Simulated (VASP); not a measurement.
# Run report: TaN, potential calculation

- system: TaN (P-6m2, 2 atoms in the cell)
- method: Kohn-Sham DFT of a periodic cell, r2SCAN with rVV10, VASP PAW PBE potentials, recommended, no spin polarisation (VASP 6.6.1)

The structure was built on a prototype by a generator; it need not be a known phase. It belongs to a series of runs on one base structure; here: ladder = r2scan-rvv10.

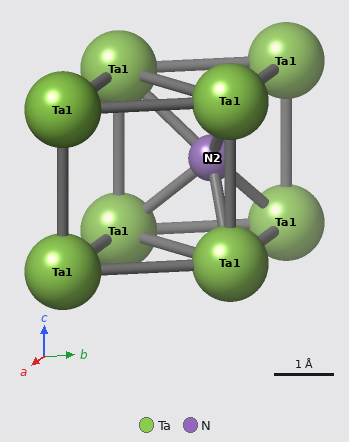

**Figure 1.** The structure (ball-and-stick view of the cell of the calculation, seen slightly off an axis; atoms are numbered from 1 in the order of the input).

INCAR
```
SYSTEM = TaN
  PREC = Accurate
  ENCUT = 520
  EDIFF = 1E-6
  ISMEAR = 1
  SIGMA = 0.1
  LREAL = .False.
  LASPH = .True.
  NELM = 80
  ALGO = Normal
  ISIF = 2
  LWAVE = .False.
  LCHARG = .True.
  METAGGA = R2SCAN
  LMIXTAU = .True.
  LUSE_VDW = .True.
  IVDW_NL = 2
  BPARAM = 11.95
  CPARAM = 0.0093
  LVHAR = .True.
```

KPOINTS
```
Automatic mesh
0
Gamma
  16 16 14
  0 0 0
```

POSCAR
```
TaN                                     
1.0
    2.9361069329      0.0000000000      0.0000000000
   -1.4680534664      2.5427431890     -0.0000000000
    0.0000000000      0.0000000000      2.8855556318
  Ta              N             
     1     1
Direct
     0.0000000000000000    0.0000000000000000    0.0000000000000000
     0.3333333300000021    0.6666666699999979    0.5000000000000000
```

Run on 1 thread of Intel Xeon (Sapphire Rapids), 64 GiB of memory available, shared host.

Command:
```bash
cat potpaw_PBE.64/Ta_pv/POTCAR potpaw_PBE.64/N/POTCAR > POTCAR
mpirun -np 1 vasp_std > vasp.out
```

OSZICAR
```
N       E                     dE             d eps       ncg     rms          rms(c)
DAV:   1     0.569055889502E+02    0.56906E+02   -0.93183E+03  5760   0.142E+03
DAV:   2    -0.629974852839E+02   -0.11990E+03   -0.11471E+03  6824   0.349E+02
DAV:   3    -0.670478818750E+02   -0.40504E+01   -0.40004E+01  7160   0.627E+01
DAV:   4    -0.670947748187E+02   -0.46893E-01   -0.46803E-01  6456   0.663E+00
DAV:   5    -0.670954196222E+02   -0.64480E-03   -0.64473E-03  6900   0.624E-01    0.244E+01
DAV:   6    -0.597689786466E+02    0.73264E+01   -0.72819E+00  6880   0.319E+01    0.975E+00
DAV:   7    -0.602593841540E+02   -0.49041E+00   -0.35996E-01  6356   0.694E+00    0.583E+00
DAV:   8    -0.597511855942E+02    0.50820E+00   -0.30449E-01  5816   0.765E+00    0.859E-01
DAV:   9    -0.601768920890E+02   -0.42571E+00   -0.17757E-01  5780   0.538E+00    0.713E-01
DAV:  10    -0.601695841026E+02    0.73080E-02   -0.72518E-03  7232   0.871E-01    0.423E-01
DAV:  11    -0.601633567420E+02    0.62274E-02   -0.31891E-03  5860   0.702E-01    0.335E-01
DAV:  12    -0.601676521921E+02   -0.42955E-02   -0.11411E-02  6828   0.970E-01    0.304E-02
DAV:  13    -0.601674685038E+02    0.18369E-03   -0.69059E-04  6032   0.339E-01    0.296E-02
DAV:  14    -0.601675521399E+02   -0.83636E-04   -0.18496E-05  6528   0.522E-02    0.221E-02
DAV:  15    -0.601675629924E+02   -0.10853E-04   -0.70427E-06  6580   0.304E-02    0.504E-03
DAV:  16    -0.601675710234E+02   -0.80310E-05   -0.42945E-06  5896   0.240E-02    0.192E-03
DAV:  17    -0.601675616930E+02    0.93304E-05   -0.55844E-07  2952   0.100E-02    0.178E-03
DAV:  18    -0.601675649046E+02   -0.32115E-05   -0.85463E-08  2948   0.366E-03    0.755E-04
DAV:  19    -0.601675640737E+02    0.83082E-06   -0.38296E-08  2936   0.167E-03
   1 F= -.60167564E+02 E0= -.60167570E+02  d E =0.169220E-04
```

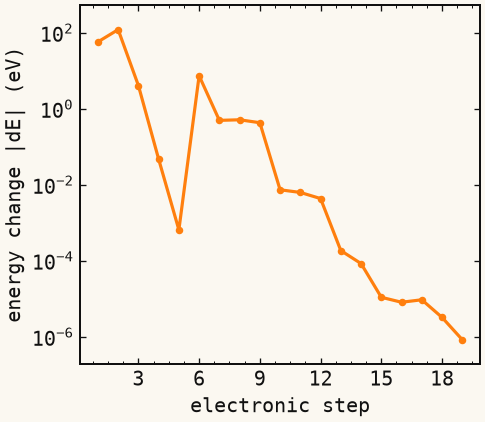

**Figure 2.** Convergence of the self-consistent field: energy change |dE| against the electronic step. It takes 19 electronic steps. The density is held fixed in the first few steps, and dE rises again when its update begins.

Parts of OUTCAR
```
SYSTEM = TaN
   PREC = Accurate
   ENCUT = 520
   EDIFF = 1E-6
   ISMEAR = 1
   LREAL = .False.
   LASPH = .True.
   NELM = 80
   ISIF = 2
   METAGGA = R2SCAN
   IVDW_NL = 2
   BPARAM = 11.95

 ion  position               nearest neighbor table
   1  0.000  0.000  0.000-   2 2.23   2 2.23   2 2.23   2 2.23   2 2.23   2 2.23
   2  0.333  0.667  0.500-   1 2.23   1 2.23   1 2.23   1 2.23   1 2.23   1 2.23

  LATTYP: Found a hexagonal cell.
 ALAT       =     2.9361069329
 C/A-ratio  =     0.9827828815

  Lattice vectors:

 A1 = (   2.9361069329,   0.0000000000,   0.0000000000)
 A2 = (  -1.4680534664,   2.5427431890,   0.0000000000)
 A3 = (   0.0000000000,   0.0000000000,   2.8855556318)

Analysis of symmetry for initial positions (statically):
=====================================================================
 Subroutine PRICEL returns:
 Original cell was already a primitive cell.

 Routine SETGRP: Setting up the symmetry group for a
 hexagonal supercell.

 Subroutine GETGRP returns: Found 12 space group operations
 (whereof 12 operations were pure point group operations)
 out of a pool of 24 trial point group operations.

The static configuration has the point symmetry D_3h.

Analysis of symmetry for dynamics (positions and initial velocities):
=====================================================================
 Subroutine PRICEL returns:
 Original cell was already a primitive cell.

 Routine SETGRP: Setting up the symmetry group for a
 hexagonal supercell.

 Subroutine GETGRP returns: Found 12 space group operations
 (whereof 12 operations were pure point group operations)
 out of a pool of 24 trial point group operations.

The dynamic configuration has the point symmetry D_3h.

 Subroutine INISYM returns: Found 12 space group operations
 (whereof 12 operations are pure point group operations),
 and found     1 'primitive' translations

----------------------------------------------------------------------------------------

                                     Primitive cell

  volume of cell :      21.5429

  direct lattice vectors                    reciprocal lattice vectors
     2.936106933  0.000000000  0.000000000     0.340587050  0.196638025  0.000000000
    -1.468053466  2.542743189  0.000000000     0.000000000  0.393276051  0.000000000
     0.000000000  0.000000000  2.885555632     0.000000000  0.000000000  0.346553707

  length of vectors
     2.936106933  2.936106930  2.885555632     0.393276051  0.393276051  0.346553707

  position of ions in fractional coordinates (direct lattice)
     0.000000000  0.000000000  0.000000000
     0.333333330  0.666666670  0.500000000

  ion indices of the primitive-cell ions
   primitive index   ion index
                 1           1
                 2           2

----------------------------------------------------------------------------------------

 KPOINTS: Automatic mesh

Automatic generation of k-mesh.
 Grid dimensions read from file:
 generate k-points for:   16   16   14

 Generating k-lattice:

  Cartesian coordinates                     Fractional coordinates (reciprocal lattice)
     0.021286691  0.012289877  0.000000000     0.062500000 -0.000000000  0.000000000
     0.000000000  0.024579753  0.000000000     0.000000000  0.062500000  0.000000000
     0.000000000  0.000000000  0.024753836     0.000000000  0.000000000  0.071428571

  Length of vectors
     0.024579753  0.024579753  0.024753836

  Shift w.r.t. Gamma in fractional coordinates (k-lattice)
     0.000000000  0.000000000  0.000000000

 Subroutine IBZKPT returns following result:
 ===========================================

 Found    240 irreducible k-points:

 Following reciprocal coordinates:
            Coordinates               Weight
  0.000000  0.000000  0.000000      1.000000
  0.062500 -0.000000  0.000000      6.000000
  0.125000 -0.000000  0.000000      6.000000
  0.187500  0.000000  0.000000      6.000000
  0.250000 -0.000000  0.000000      6.000000
  0.312500  0.000000  0.000000      6.000000
  0.375000  0.000000  0.000000      6.000000
  0.437500  0.000000  0.000000      6.000000
  0.500000 -0.000000  0.000000      3.000000
  0.062500  0.062500  0.000000      6.000000
  0.125000  0.062500  0.000000     12.000000
  0.187500  0.062500  0.000000     12.000000
  0.250000  0.062500  0.000000     12.000000
  0.312500  0.062500  0.000000     12.000000
  0.375000  0.062500  0.000000     12.000000
  0.437500  0.062500  0.000000     12.000000
  0.125000  0.125000  0.000000      6.000000
  0.187500  0.125000  0.000000     12.000000
  0.250000  0.125000  0.000000     12.000000
  0.312500  0.125000  0.000000     12.000000
  0.375000  0.125000  0.000000     12.000000
  0.437500  0.125000  0.000000      6.000000
  0.187500  0.187500  0.000000      6.000000
  0.250000  0.187500  0.000000     12.000000
 [... further k-points ...]
   k-points           NKPTS =    240   k-points in BZ     NKDIM =    240   number of bands    NBANDS=     12
   number of dos      NEDOS =    301   number of ions     NIONS =      2
   total plane-waves  NPLWV =  13824
   dimension x,y,z NGX =    24 NGY =   24 NGZ =   24
   dimension x,y,z NGXF=    48 NGYF=   48 NGZF=   48
   ions per type =               1   1
   NGX,Y,Z   is equivalent  to a cutoff of  13.59, 13.59, 13.83 a.u.
   NGXF,Y,Z  is equivalent  to a cutoff of  27.18, 27.18, 27.65 a.u.
 SYSTEM =  TaN
   PREC   = accura    normal or accurate (medium, high low for compatibility)
   ISTART =      0    job   : 0-new  1-cont  2-samecut
   ICHARG =      2    charge: 1-file 2-atom 10-const
   ISPIN  =      1    spin polarized calculation?
   LNONCOLLINEAR =      F non collinear calculations
   LSORBIT =      F    spin-orbit coupling
   LASPH  =      T    aspherical Exc in radial PAW
   ENCUT  =  520.0 eV  38.22 Ry    6.18 a.u.   5.46  5.46  5.37*2*pi/ulx,y,z
   NELM   =     80;   NELMIN=  2; NELMDL= -5     # of ELM steps
   EDIFF  = 0.1E-05   stopping-criterion for ELM
   LREAL  =      F    real-space projection
   EDIFFG = 0.1E-04   stopping-criterion for IOM
   NSW    =      0    number of steps for IOM
   IBRION =     -1    ionic relax: 0-MD 1-quasi-New 2-CG
   NFREE  =      0    steps in history (QN), initial steepest desc. (CG)
   ISIF   =      2    stress and relaxation
   ISYM   =      2    0-nonsym 1-usesym 2-fastsym
   POTIM  = 0.5000    time-step for ionic-motion
   TEBEG  =    0.0;   TEEND  =   0.0 temperature during run
   PSTRESS=    0.0 pullay stress
   NELECT =      16.0000    total number of electrons
   NUPDOWN=      -1.0000    fix difference up-down
   EMIN   =  10.00;   EMAX   =-10.00  energy-range for DOS
   EFERMI =   0.00;   METHOD = LEGACY
   ISMEAR =     1;   SIGMA  =   0.10  broadening in eV -4-tet -1-fermi 0-gaus
   EFERMI_NEDOS =   21; number of points for ismear=-14 and -15
   IALGO  =     38    algorithm
   IMIX   =      4    mixing-type and parameters
     AMIX     =   0.40;   BMIX     =  1.00
     AMIX_MAG =   1.60;   BMIX_MAG =  1.00
  volume/ion in A,a.u.               =      10.77        72.69
  Fermi-wavevector in a.u.,A,eV,Ry     =   1.482564  2.801640 29.905565  2.197997
  Thomas-Fermi vector in A             =   2.596335
   LORBIT       =      0    0 simple, 1 ext, 2 COOP (PROOUT), +10 PAW based schemes
   METAGGA = R2SCAN    functional components
   LHFCALC =     F    Hartree Fock is set to
   AEXX    =    0.0000 exact exchange contribution
   IVDW_NL    =     2    kernel type
   BPARAM     =11.9500
   IVDW    =     0    specifies the selected vdW correction
   LEPSILON=     F    determine dielectric tensor
   LRPA    =     F    only Hartree local field effects (RPA)
 non-spin polarized calculation
 Methfessel and Paxton  Order N= 1 SIGMA  =   0.10
  energy-cutoff  :      520.00
  volume of cell :       21.54
 maximum number of plane-waves:       605
 NGX is ok and might be reduce to    24
   NGX = 11   NGY = 11   NGZ = 11

 number of electron      16.0000001 magnetization

 Free energy of the ion-electron system (eV)
  ---------------------------------------------------
  ext. energy  EPLUGINS =         0.00000000
  ---------------------------------------------------
  free energy    TOTEN  =       -60.16756407 eV

  energy without entropy =      -60.16758100  energy(sigma->0) =      -60.16756971

 E-fermi :   8.2339     XC(G=0): -14.3768     alpha+bet :-15.1521

 val. band max:        8.1816834236   @ k =   0.0000   0.0000   0.4286
 cond. band min:       8.2720539456   @ k =   0.0625  -0.0000   0.5000
 fundamental gap:      0.0903705220
 Fermi energy:         8.2339175050

 k-point     1 :       0.0000    0.0000    0.0000
  band No.  band energies     occupation
      1     -27.9080      2.00000
      2     -27.6415      2.00000
      3     -27.6415      2.00000
      4     -10.6011      2.00000
      5       3.3956      2.00000
      6       3.3956      2.00000
      7       3.8077      2.00000
      8       5.0580      2.00000
      9      10.6996      0.00000
     10      11.9661      0.00000
     11      11.9661      0.00000
     12      12.4497      0.00000

 k-point     2 :       0.0625   -0.0000    0.0000
  band No.  band energies     occupation
      1     -27.9024      2.00000
      2     -27.6862      2.00000
      3     -27.6510      2.00000
      4     -10.5187      2.00000
      5       3.1413      2.00000
      6       3.4590      2.00000
      7       3.9239      2.00000
      8       4.9380      2.00000
      9      11.0135      0.00000
     10      11.7907      0.00000
     11      11.9781      0.00000
     12      12.4064      0.00000

 k-point     3 :       0.1250   -0.0000    0.0000
  band No.  band energies     occupation
      1     -27.8864      2.00000
      2     -27.8115      2.00000
      3     -27.6777      2.00000
      4     -10.2833      2.00000
      5       2.5356      2.00000
      6       3.6368      2.00000
      7       4.2157      2.00000
      8       4.6185      2.00000
      9      11.2857      0.00000
     10      11.8780      0.00000
     11      12.0288      0.00000
     12      12.2853      0.00000

 k-point     4 :       0.1875    0.0000    0.0000
  band No.  band energies     occupation
      1     -27.9943      2.00000
      2     -27.8625      2.00000
      3     -27.7175      2.00000
      4      -9.9277      2.00000
      5       1.7976      2.00000
      6       3.8942      2.00000
      7       4.1889      2.00000
      8       4.5982      2.00000
      9      10.7953      0.00000
     10      12.1101      0.00000
     11      12.1543      0.00000
     12      12.8925      0.00000

 k-point     5 :       0.2500   -0.0000    0.0000
  band No.  band energies     occupation
      1     -28.2032      2.00000
      2     -27.8341      2.00000
      3     -27.7639      2.00000
      4      -9.5005      2.00000
      5       1.0763      2.00000
      6       3.7374      2.00000
      7       4.1811      2.00000
      8       4.9164      2.00000
      9      10.5252      0.00000
     10      11.9120      0.00000
     11      12.3921      0.00000
     12      13.4897      0.00000

 [... the levels of 18 k-points are left out ...]

 k-point    24 :       0.2500    0.1875    0.0000
  band No.  band energies     occupation
      1     -28.4837      2.00000
      2     -27.9896      2.00000
      3     -27.7764      2.00000
      4      -8.5776      2.00000
      5       0.2609      2.00000
      6       3.0477      2.00000
      7       3.5063      2.00000
      8       6.2506      2.00000
      9       9.6876     -0.00000
     10      10.5246      0.00000
     11      13.2600      0.00000
     12      14.9862      0.00000

 [... further k-points ...]

------------------------ aborting loop because EDIFF is reached ----------------------------------------

  FORCE on cell =-STRESS in cart. coord.  units (eV):
  Direction    XX          YY          ZZ          XY          YZ          ZX
  --------------------------------------------------------------------------------------
  -------------------------------------------------------------------------------------
  Total       -0.0001289     -0.0001289      0.0069712     -0.0000000     -0.0000000      0.0000000
  in kB       -0.0095891     -0.0095891      0.5184589     -0.0000000     -0.0000000      0.0000000
  external PRESSURE =       0.1664269 kB  Pullay stress =       0.0000000 kB

 VOLUME and BASIS-vectors are now :
 -----------------------------------------------------------------------------
  energy-cutoff  :      520.00
  volume of cell :       21.54
      direct lattice vectors                 reciprocal lattice vectors
     2.936106933  0.000000000  0.000000000     0.340587050  0.196638025  0.000000000
    -1.468053466  2.542743189  0.000000000     0.000000000  0.393276051  0.000000000
     0.000000000  0.000000000  2.885555632     0.000000000  0.000000000  0.346553707

 POSITION                                       TOTAL-FORCE (eV/Angst)
 -----------------------------------------------------------------------------------
      0.00000      0.00000      0.00000         0.000000      0.000000      0.000000
     -0.00000      1.69516      1.44278        -0.000000     -0.000000      0.000000
 -----------------------------------------------------------------------------------
    total drift:                                0.000009     -0.000005     -0.000000

  FREE ENERGIE OF THE ION-ELECTRON SYSTEM (eV)
  ---------------------------------------------------
  free  energy   TOTEN  =       -60.1675640737 eV

  energy  without entropy=      -60.1675809957  energy(sigma->0) =      -60.16756971
```

CONTCAR
```
TaN
   1.00000000000000
     2.9361069329000000    0.0000000000000000    0.0000000000000000
    -1.4680534664000000    2.5427431889999998    0.0000000000000000
     0.0000000000000000    0.0000000000000000    2.8855556318000000
  Ta              N
     1     1
Direct
     0.0000000000000000    0.0000000000000000    0.0000000000000000
     0.3333333300000021    0.6666666699999979    0.5000000000000000

  0.00000000E+00  0.00000000E+00  0.00000000E+00
  0.00000000E+00  0.00000000E+00  0.00000000E+00
```

Summary

- outcome: converged
- space group (tolerance 0.01 Å): P-6m2 (187)
- electrons treated: 16
- free energy: −60.1676 eV
- Fermi energy of the self-consistent step: 8.234 eV
- gap on the k-point mesh: none (metallic)
- pressure: 0.02 GPa
- largest force (length of the vector): under 0.001 eV/Å
- wall time: 2.2 min
- peak memory: 0.27 GiB

Spin–orbit coupling is left out, which matters for Ta.
